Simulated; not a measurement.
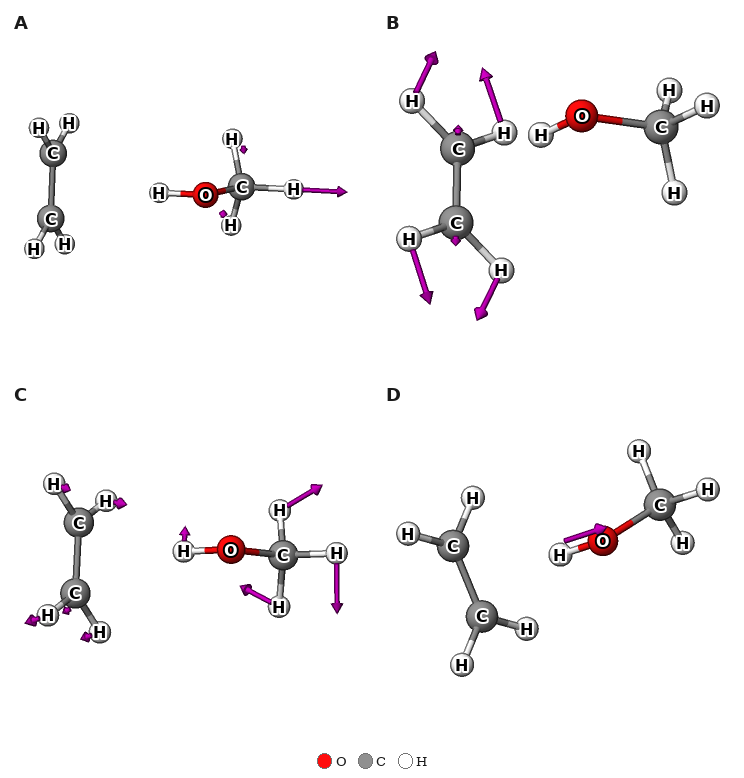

4 normal modes of one molecule or complex, as arrows. Harmonic vibrations computed with RKS PBE0-D4/def2-TZVP at a stationary point of the same level.

Question: Match the panels to the wavenumbers 105 cm⁻¹, 1381 cm⁻¹, 3123 cm⁻¹, 3791 cm⁻¹.

Answer: A: 3123 cm⁻¹, C–H stretching
B: 1381 cm⁻¹, H–C–H bending
C: 105 cm⁻¹
D: 3791 cm⁻¹, O–H stretching

Time and hardware: the PBE0-D4/def2-TZVP vibrational analysis behind this (12 atoms in its input) needed 2.7 min on 4 threads (processor not recorded). The program was a development build.
